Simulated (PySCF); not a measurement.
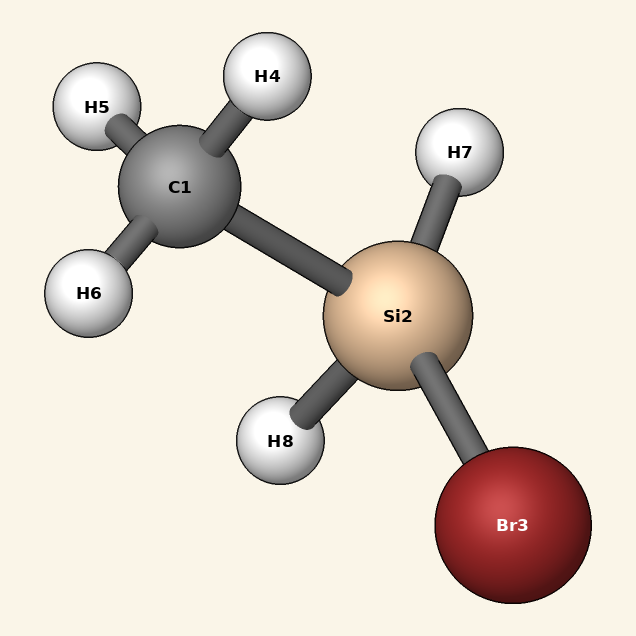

The questions are on isotropic NMR shieldings of the H atoms. Geometry: a frame of a GFN2-xTB molecular-dynamics simulation, not a minimum. Level of theory: GIAO PBE0/pcSseg-1 NMR shielding, non-relativistic, gas phase (PySCF 2.14.0).

**Which H atom is the most shielded (lowest chemical shift)?**

H5 (30.18 ppm).

**Which H atom is the least shielded (highest chemical shift)?**

H8 (25.67 ppm).

**How wide is the range of H shifts?**

4.51 ppm.

List the isotropic NMR shieldings of the H atoms.

```tsv
atom	σ (ppm)
H4	29.67
H5	30.18
H6	30.04
H7	25.82
H8	25.67
```

The PBE0/pcSseg-1 NMR shielding run behind this (8 atoms in its input) needed 5.7 s of wall time on one thread (processor not recorded).
